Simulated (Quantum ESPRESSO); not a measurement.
# Effective band structure of ZnCd7S8 (Cd on 88 % of the Zn sites, one arrangement), part 4 of 5

Aim: the bands of ZnCd7S8 (Cd on 88 % of the Zn sites, one arrangement) unfolded onto the small cell's zone, to see what the second element does to them. Spin–orbit coupling is left out of the bands unless a step names it.

Quantum ESPRESSO 7.5; DFT, LDA, plane waves, ultrasoft GBRV pseudopotentials, scalar-relativistic.

So far, gap on the k-mesh (eV): step 2 (relaxing the atoms) 0.901.

The structure was built from a prototype and need not be the compound's stable phase.

**4. Projected DOS and spectra (continued)**

The intensity has structure finer than the step of the table below, so its rows give means over 1 eV, whole bins alone (the curve runs from -14.2 to 1.46 eV). Peaks (eV: height): Zn L-alpha -6.0: 99.9; S K-beta -7.5: 22.0, -4.0: 52.1, -1.3: 99.8; S L2,3 -11.9: 97.9.

Shapes are the site's partial DOS without matrix elements, which overweights lines from ligand s bands. Intensity against emission energy less the core level's binding energy, zero at the valence-band maximum; means over each step; values in % of the unpolarised maximum:

```tsv
emission energy less the core level's binding energy (eV)	Zn L-alpha	S K-beta	S L2,3
-13	0.361	0.391	1.29
-12	0.935	0.622	45.4
-11	0.675	0.651	0.855
-10	0.862	0.951	0.119
-9	1.56	1.94	0.0546
-8	4.15	11.4	0.116
-7	18.5	11.8	1.99
-6	70.1	6.46	0.431
-5	12.9	14.6	0.0761
-4	3.95	45.1	0.852
-3	2.26	41.0	0.888
-2	2.02	84.7	0.749
-1	1.53	89.8	0.381
0	0.665	30.9	0.0203
```

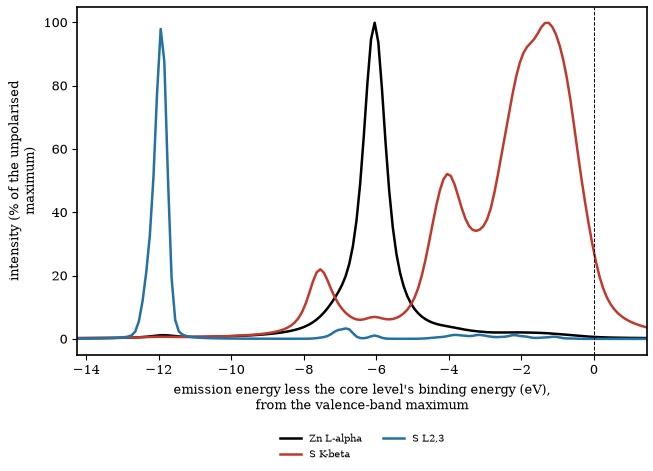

Intensity against emission energy less the core level's binding energy.

The spectra weight each projected shell by its atomic cross section (Dirac–Hartree–Slater) and angular factor, for unpolarised light with the analyser at 60° from the beam. Broadening, on top of any smearing of the DOS itself: a Gaussian of 0.2 eV and a Lorentzian of 0.1 eV plus 0 times the binding energy (full widths). Curves are cut 10 eV under the photon energy, above any shell that the free atom's threshold puts out of reach, or at the lower edge of the window: 10.9 eV at 21.2 eV, 14.3 eV at 60 eV, 14.3 eV at 600 eV, 14.3 eV at 1486.7 eV and 14.3 eV at 9251.7 eV. Dipole terms alone, which is rough above 3 keV; no background, satellites or final-state effects.

How the area divides among the shells (%):

```tsv
shell	21.2 eV	60 eV	600 eV	1486.7 eV	9251.7 eV
Cd 4d	57.6	89.0	77.9	83.2	64.6
Cd 5s	0.0	0.1	0.5	0.9	8.3
Cd 5p	1.0	0.0	0.3	0.5	2.2
Zn 3d	3.4	5.3	10.8	5.0	1.2
S 3s	0.0	1.6	4.2	6.0	20.1
S 3p	37.9	3.9	6.2	4.2	2.6
```

Cross sections used, in Mb an electron:

```tsv
shell	21.2 eV	60 eV	600 eV	1486.7 eV	9251.7 eV
Cd 4d	0.96	2.1	0.022	0.0026	6.4e-6
Cd 5s	0.0084	0.029	0.0017	3.6e-4	1.0e-5
Cd 5p	0.15	0.0089	5.8e-4	1.2e-4	1.7e-6
Zn 3d	0.39	0.93	0.021	0.0011	8.4e-7
S 3s	-	0.19	0.0063	9.8e-4	1.0e-5
S 3p	1.1	0.18	0.0034	2.5e-4	5.0e-7
```

**5. Unfolding onto the small cell**

The bands are solved at chosen points on the fixed potential, and their plane-wave coefficients give each state's weight in the small cell's zone.

Contents of bands.in:

```
&control
  calculation = 'bands'
  prefix = 'pes'
  outdir = './tmp'
  pseudo_dir = './pp'
  verbosity = 'high'
/
&system
  ibrav = 0
  nat = 16
  ntyp = 3
  ecutwfc = 40.0
  ecutrho = 200.0
  occupations = 'smearing'
  nbnd = 96
  smearing = 'fd'
  degauss = 0.00147
/
&electrons
  conv_thr = 9.6e-08
  mixing_beta = 0.5
  electron_maxstep = 120
  diago_full_acc = .true.
/
ATOMIC_SPECIES
Cd 112.4140 cd_lda_v1.uspp.F.UPF
Zn 65.3800 zn_lda_v1.uspp.F.UPF
S 32.0600 s_lda_v1.4.uspp.F.UPF
CELL_PARAMETERS angstrom
 0.000000000 5.777376820 5.777376820
 5.777376820 0.000000000 5.777376820
 5.777376820 5.777376820 0.000000000
ATOMIC_POSITIONS crystal
Cd 0.001235220 -0.001235220 0.001235220
Cd 0.001235220 -0.001235220 0.498764780
Zn 0.000000000 0.500000000 -0.000000000
Cd 0.001235220 0.501235220 0.498764780
Cd 0.498764780 -0.001235220 0.001235220
Cd 0.500000000 -0.000000000 0.500000000
Cd 0.498764780 0.501235220 0.001235220
Cd 0.498764780 0.501235220 0.498764780
S 0.118542140 0.144373580 0.118542140
S 0.125211490 0.124929500 0.624929500
S 0.118542140 0.618542140 0.118542140
S 0.118542140 0.618542140 0.644373580
S 0.624929500 0.124929500 0.125211490
S 0.624929500 0.124929500 0.624929500
S 0.644373580 0.618542140 0.118542140
S 0.624929500 0.625211490 0.624929500
K_POINTS crystal
34
 0.00000000 0.00000000 0.00000000 1
 -0.10000000 -0.10000000 -0.10000000 1
 -0.20000000 -0.20000000 -0.20000000 1
 -0.30000000 -0.30000000 -0.30000000 1
 -0.40000000 -0.40000000 -0.40000000 1
 0.50000000 0.50000000 0.50000000 1
 ! [... 26 more points ...]
 0.12500000 0.12500000 0.25000000 1
 0.06250000 0.06250000 0.12500000 1
```

Launch:

```
$ OMP_NUM_THREADS=1 mpirun -n 8 pw.x -nk 8 -in bands.in > bands.out
```

The log of the run:

```text
[banner, memory and clock lines left out]
Program PWSCF v.7.5 starts

          URL

     Atomic positions and unit cell read from directory:
     ./tmp/pes.save/

     Message from routine setup:
     using ibrav=0 with symmetry is DISCOURAGED, use correct ibrav instead

     G-vector sticks info

     bravais-lattice index     =            0
     lattice parameter (alat)  =      15.4399  a.u.
     unit-cell volume          =    2602.6674 (a.u.)^3
     number of atoms/cell      =           16
     number of atomic types    =            3
     number of electrons       =       152.00
     number of Kohn-Sham states=           96
     kinetic-energy cutoff     =      40.0000  Ry
     charge density cutoff     =     200.0000  Ry
     Exchange-correlation=  SLA  PZ   NOGX NOGC
                           (   1   1   0   0   0   0   0)

     celldm(1)=  15.439903  celldm(2)=   0.000000  celldm(3)=   0.000000
     celldm(4)=   0.000000  celldm(5)=   0.000000  celldm(6)=   0.000000

     crystal axes: (cart. coord. in units of alat)
               a(1) = (   0.000000   0.707107   0.707107 )
               a(2) = (   0.707107   0.000000   0.707107 )
               a(3) = (   0.707107   0.707107   0.000000 )

     reciprocal axes: (cart. coord. in units 2 pi/alat)
               b(1) = ( -0.707107  0.707107  0.707107 )
               b(2) = (  0.707107 -0.707107  0.707107 )
               b(3) = (  0.707107  0.707107 -0.707107 )

     PseudoPot. # 1 for Cd read from file:
     ./pp/cd_lda_v1.uspp.F.UPF
     Pseudo is Ultrasoft + core correction, Zval = 12.0
     Generated by new atomic code, or converted to UPF format
     Using radial grid of  889 points,  6 beta functions with:
                l(1) =   0
                l(2) =   0
                l(3) =   1
                l(4) =   1
                l(5) =   2
                l(6) =   2
     Q(r) pseudized with  6 coefficients,  rinner =    1.000   1.000   1.000
                                                       1.000   1.000

     PseudoPot. # 2 for Zn read from file:
     ./pp/zn_lda_v1.uspp.F.UPF
     Pseudo is Ultrasoft, Zval = 20.0
     Generated by new atomic code, or converted to UPF format
     Using radial grid of  943 points,  6 beta functions with:
                l(1) =   0
                l(2) =   0
                l(3) =   1
                l(4) =   1
                l(5) =   2
                l(6) =   2
     Q(r) pseudized with  8 coefficients,  rinner =    1.100   1.100   1.100
                                                       1.100   1.100

     PseudoPot. # 3 for S  read from file:
     ./pp/s_lda_v1.4.uspp.F.UPF
     Pseudo is Ultrasoft + core correction, Zval =  6.0
     Generated by new atomic code, or converted to UPF format
     Using radial grid of  907 points,  6 beta functions with:
                l(1) =   0
                l(2) =   0
                l(3) =   1
                l(4) =   1
                l(5) =   2
                l(6) =   2
     Q(r) pseudized with  8 coefficients,  rinner =    1.300   1.300   1.300
                                                       1.300   1.300

     atomic species   valence    mass     pseudopotential
     Cd               12.00   112.41400     Cd( 1.00)
     Zn               20.00    65.38000     Zn( 1.00)
     S                 6.00    32.06000     S ( 1.00)

     24 Sym. Ops. (no inversion) found (20 have fractional translation)

                                    s                        frac. trans.

      isym =  1     identity

 cryst.   s( 1) = (     1          0          0      )
                  (     0          1          0      )
                  (     0          0          1      )

 cart.    s( 1) = (  1.0000000 -0.0000000  0.0000000 )
                  ( -0.0000000  1.0000000  0.0000000 )
                  ( -0.0000000  0.0000000  1.0000000 )

      isym =  2     180 deg rotation - cart. axis [0,0,1]

 cryst.   s( 2) = (     0          1         -1      )    f =( -0.5000000 )
                  (     1          0         -1      )       ( -0.5000000 )
                  (     0          0         -1      )       (  0.5000000 )

 cart.    s( 2) = ( -1.0000000  0.0000000  0.0000000 )    f =( -0.0000000 )
                  (  0.0000000 -1.0000000  0.0000000 )       ( -0.0000000 )
                  (  0.0000000 -0.0000000  1.0000000 )       ( -0.7071068 )

      isym =  3     180 deg rotation - cart. axis [0,1,0]

 cryst.   s( 3) = (     0         -1          1      )
                  (     0         -1          0      )
                  (     1         -1          0      )

 cart.    s( 3) = ( -1.0000000 -0.0000000 -0.0000000 )
                  (  0.0000000  1.0000000 -0.0000000 )
                  (  0.0000000  0.0000000 -1.0000000 )

      isym =  4     180 deg rotation - cart. axis [1,0,0]

 cryst.   s( 4) = (    -1          0          0      )    f =(  0.5000000 )
                  (    -1          0          1      )       ( -0.5000000 )
                  (    -1          1          0      )       ( -0.5000000 )

 cart.    s( 4) = (  1.0000000  0.0000000 -0.0000000 )    f =( -0.7071068 )
                  ( -0.0000000 -1.0000000 -0.0000000 )       ( -0.0000000 )
                  ( -0.0000000 -0.0000000 -1.0000000 )       ( -0.0000000 )

      isym =  5     120 deg rotation - cart. axis [-1,-1,-1]

 cryst.   s( 5) = (     0          0          1      )    f =( -0.5000000 )
                  (     1          0          0      )       ( -0.5000000 )
                  (     0          1          0      )       ( -0.0000000 )

 cart.    s( 5) = (  0.0000000  1.0000000 -0.0000000 )    f =( -0.3535534 )
                  (  0.0000000 -0.0000000  1.0000000 )       ( -0.3535534 )
                  (  1.0000000 -0.0000000  0.0000000 )       ( -0.7071068 )

      isym =  6     120 deg rotation - cart. axis [-1,1,1]

 cryst.   s( 6) = (     1         -1          0      )    f =( -0.0000000 )
                  (     0         -1          1      )       ( -0.0000000 )
                  (     0         -1          0      )       ( -0.5000000 )

 cart.    s( 6) = ( -0.0000000 -1.0000000 -0.0000000 )    f =( -0.3535534 )
                  ( -0.0000000  0.0000000  1.0000000 )       ( -0.3535534 )
                  ( -1.0000000  0.0000000  0.0000000 )       ( -0.0000000 )

      isym =  7     120 deg rotation - cart. axis [1,1,-1]

 cryst.   s( 7) = (    -1          1          0      )    f =(  0.5000000 )
[...]
cart.    s( 7) = ( -0.0000000  1.0000000  0.0000000 )    f =( -0.3535534 )
[...]
isym =  8     120 deg rotation - cart. axis [1,-1,1]

 cryst.   s( 8) = (     0          0         -1      )    f =(  0.0000000 )
[...]
k(    7) = (   0.2828427   0.2828427   0.2828427), wk =   0.0588235
        k(    8) = (   0.2121320   0.2121320   0.2121320), wk =   0.0588235
        k(    9) = (   0.1414214   0.1414214   0.1414214), wk =   0.0588235
        k(   10) = (   0.0707107   0.0707107   0.0707107), wk =   0.0588235
        k(   11) = (   0.0000000   0.1414214  -0.0000000), wk =   0.0588235
        k(   12) = (   0.0000000   0.2828427  -0.0000000), wk =   0.0588235
        k(   13) = (  -0.0000000   0.4242641   0.0000000), wk =   0.0588235
        k(   14) = (   0.0000000   0.5656854  -0.0000000), wk =   0.0588235
        k(   15) = (   0.0000000   0.7071068   0.0000000), wk =   0.0588235
        k(   16) = (  -0.0000000  -0.5656854   0.0000000), wk =   0.0588235
[...]
cryst. coord.
[...]
k(   27) = (   0.5000000   0.5000000   0.0000000), wk =   0.0588235
        k(   28) = (   0.4375000   0.4375000  -0.1250000), wk =   0.0588235
        k(   29) = (   0.3750000   0.3750000  -0.2500000), wk =   0.0588235
        k(   30) = (   0.3125000   0.3125000  -0.3750000), wk =   0.0588235
        k(   31) = (   0.2500000   0.2500000   0.5000000), wk =   0.0588235
        k(   32) = (   0.1875000   0.1875000   0.3750000), wk =   0.0588235
        k(   33) = (   0.1250000   0.1250000   0.2500000), wk =   0.0588235
        k(   34) = (   0.0625000   0.0625000   0.1250000), wk =   0.0588235

     Dense  grid:   124389 G-vectors     FFT dimensions: (  72,  72,  72)

     Smooth grid:    89115 G-vectors     FFT dimensions: (  64,  64,  64)

     Dynamical RAM for                 wfc:      16.29 MB

     Dynamical RAM for     wfc (w. buffer):      16.29 MB

     Dynamical RAM for           str. fact:       5.69 MB

     Dynamical RAM for           local pot:       0.00 MB

     Dynamical RAM for          nlocal pot:      48.86 MB

     Dynamical RAM for                qrad:       3.41 MB

     Dynamical RAM for          rho,v,vnew:      14.24 MB

     Dynamical RAM for           G-vectors:       7.80 MB

     Dynamical RAM for          h,s,v(r/c):       1.69 MB

     Dynamical RAM for          <psi|beta>:       0.42 MB

     Dynamical RAM for                 psi:      32.58 MB

     Dynamical RAM for                hpsi:      32.58 MB

     Dynamical RAM for                spsi:      32.58 MB

     Dynamical RAM for      wfcinit/wfcrot:      32.79 MB

     Dynamical RAM for           addusdens:      47.69 MB

     Check: negative core charge=   -0.000001

     The potential is recalculated from file :
     ./tmp/pes.save/charge-density

     negative rho (up, down):  1.580E-01 0.000E+00
     Starting wfcs are  108 randomized atomic wfcs

     Band Structure Calculation
     Davidson diagonalization with overlap

     Computing kpt #:     1  of     5 on this pool

     Computing kpt #:     2  of     5 on this pool

     Computing kpt #:     3  of     5 on this pool
     c_bands:  1 eigenvalues not converged

     Computing kpt #:     4  of     5 on this pool

     Computing kpt #:     5  of     5 on this pool

     ethr =  6.32E-11,  avg # of iterations =107.2

     End of band structure calculation

          k = 0.0000 0.0000 0.0000 ( 11113 PWs)   bands (ev):

  -118.6342 -73.2680 -73.2680 -73.2680  -6.9984  -6.5289  -6.4643  -6.4643
    -6.4643  -6.3137  -6.3137  -6.3137  -2.2423  -2.2423  -2.2423  -2.1347
    -2.1347  -2.1347  -2.1333  -2.1333  -2.0652  -2.0399  -2.0399  -2.0399
    -2.0083  -2.0083  -1.8868  -1.8868  -1.8868  -1.7716  -1.7716  -1.7716
    -1.7609  -1.7609  -1.7262  -1.7262  -1.7262  -1.6740  -1.6729  -1.6729
    -1.6217  -1.6217  -1.6217  -1.3826  -1.3261  -1.3261  -1.3261  -0.5321
    -0.5321  -0.5321  -0.5249  -0.5249   0.6404   0.8847   0.8847   0.8847
     1.2117   1.4392   1.4392   3.4636   3.4636   3.4636   3.5505   3.5505
     3.5505   4.6226   4.6226   4.6226   4.7226   4.7226   4.7226   4.8014
     4.8014   5.4985   5.4985   5.4985   6.3992   8.2035   8.2585   8.2585
     8.2585   8.7988   8.7988   8.7988   9.5161   9.5161   9.7639  11.7538
    11.7538  11.7538  12.1994  12.1994  12.2623  12.2623  12.2623  12.4527

          k =-0.0707-0.0707-0.0707 ( 11092 PWs)   bands (ev):

  -118.6342 -73.2680 -73.2680 -73.2680  -6.9865  -6.5309  -6.4706  -6.4611
    -6.4611  -6.3183  -6.3174  -6.3174  -2.2386  -2.2386  -2.2363  -2.1347
    -2.1347  -2.1309  -2.1309  -2.1290  -2.0707  -2.0393  -2.0393  -2.0318
    -2.0066  -2.0066  -1.8921  -1.8921  -1.8918  -1.7790  -1.7752  -1.7752
[...]
k =-0.1414-0.1414-0.1414 ( 11134 PWs)   bands (ev):

[...]
k =-0.2121-0.2121-0.2121 ( 11128 PWs)   bands (ev):

[...]
k =-0.2828-0.2828-0.2828 ( 11138 PWs)   bands (ev):

[...]
k = 0.3536 0.3536 0.3536 ( 11180 PWs)   bands (ev):

[...]
k = 0.2828 0.2828 0.2828 ( 11138 PWs)   bands (ev):

[...]
k = 0.2121 0.2121 0.2121 ( 11128 PWs)   bands (ev):

[...]
k = 0.1414 0.1414 0.1414 ( 11134 PWs)   bands (ev):

[...]
k = 0.0707 0.0707 0.0707 ( 11092 PWs)   bands (ev):

[...]
k = 0.0000 0.1414-0.0000 ( 11118 PWs)   bands (ev):

[...]
k = 0.0000 0.2828-0.0000 ( 11138 PWs)   bands (ev):

[...]
k =-0.0000 0.4243 0.0000 ( 11162 PWs)   bands (ev):

[...]
k = 0.0000 0.5657-0.0000 ( 11106 PWs)   bands (ev):

[...]
k = 0.0000 0.7071 0.0000 ( 11094 PWs)   bands (ev):

[...]
k =-0.0000-0.5657 0.0000 ( 11106 PWs)   bands (ev):

[...]
k = 0.0000-0.4243-0.0000 ( 11162 PWs)   bands (ev):

[...]
k =-0.0000-0.2828 0.0000 ( 11138 PWs)   bands (ev):

[...]
k =-0.0000-0.1414 0.0000 ( 11118 PWs)   bands (ev):

[...]
k = 0.0884 0.0000 0.0884 ( 11113 PWs)   bands (ev):

[...]
k = 0.1768 0.0000 0.1768 ( 11119 PWs)   bands (ev):

[...]
k = 0.2652 0.0000 0.2652 ( 11149 PWs)   bands (ev):

[...]
k = 0.3536 0.0000 0.3536 ( 11100 PWs)   bands (ev):

[...]
k = 0.2652 0.2652-0.7071 ( 11112 PWs)   bands (ev):

[...]
k = 0.1768 0.1768-0.7071 ( 11088 PWs)   bands (ev):

[...]
k = 0.0884 0.0884-0.7071 ( 11102 PWs)   bands (ev):

[...]
k = 0.0000 0.0000 0.7071 ( 11094 PWs)   bands (ev):

[...]
k =-0.0884-0.0884 0.7071 ( 11102 PWs)   bands (ev):

[...]
k =-0.1768-0.1768 0.7071 ( 11088 PWs)   bands (ev):

[...]
k =-0.2652-0.2652 0.7071 ( 11112 PWs)   bands (ev):

[...]
k = 0.3536 0.3536 0.0000 ( 11100 PWs)   bands (ev):

[...]
k = 0.2652 0.2652 0.0000 ( 11149 PWs)   bands (ev):

[...]
k = 0.1768 0.1768 0.0000 ( 11119 PWs)   bands (ev):

[...]
k = 0.0884 0.0884 0.0000 ( 11113 PWs)   bands (ev):

[...]
-1.7603  -1.7603  -1.7335  -1.7302  -1.7266  -1.6772  -1.6761  -1.6760
    -1.6354  -1.6221  -1.6180  -1.4045  -1.3492  -1.3296  -1.3187  -0.5463
    -0.5360  -0.5344  -0.5242  -0.5226   0.6856   0.9072   0.9441   0.9790
     1.2456   1.4562   1.4771   3.4038   3.4608   3.4705   3.5275   3.5547
     3.5643   4.5022   4.5922   4.5951   4.6303   4.6862   4.6965   4.7665
     4.7804   5.2198   5.4533   5.4892   6.6622   8.2612   8.3167   8.3855
     8.3910   8.8605   8.8706   8.8927   9.5578   9.5822   9.8196  11.6780
    11.7786  11.8080  12.0653  12.0869  12.1670  12.2878  12.3175  12.3490

     XML data file, pseudopotentials, collected wavefunctions

                                        0.00s GPU  (     504 calls)

[... further rows ...]
```

Run time: 5.5 min. Hardware: 8 MPI ranks of Arm Neoverse V1, shared host; 44 min of CPU time.

(Continued in part 5 of 5.)

[Logs are printed without paths, hosts, clocks, repeated set-up lines and the standing remarks that a program may print on its own settings, such as how far it seeks lower states.]

[Hosts, paths, dates, database ids (printed as entryN), source tags and the programs' standing remarks are cut or masked in the printed files.]

[Maps of the electrostatic potential energy from the unnamed code leave out the sawtooth potential of an applied field or a dipole correction, so their vacuum need not be flat; work functions include it.]
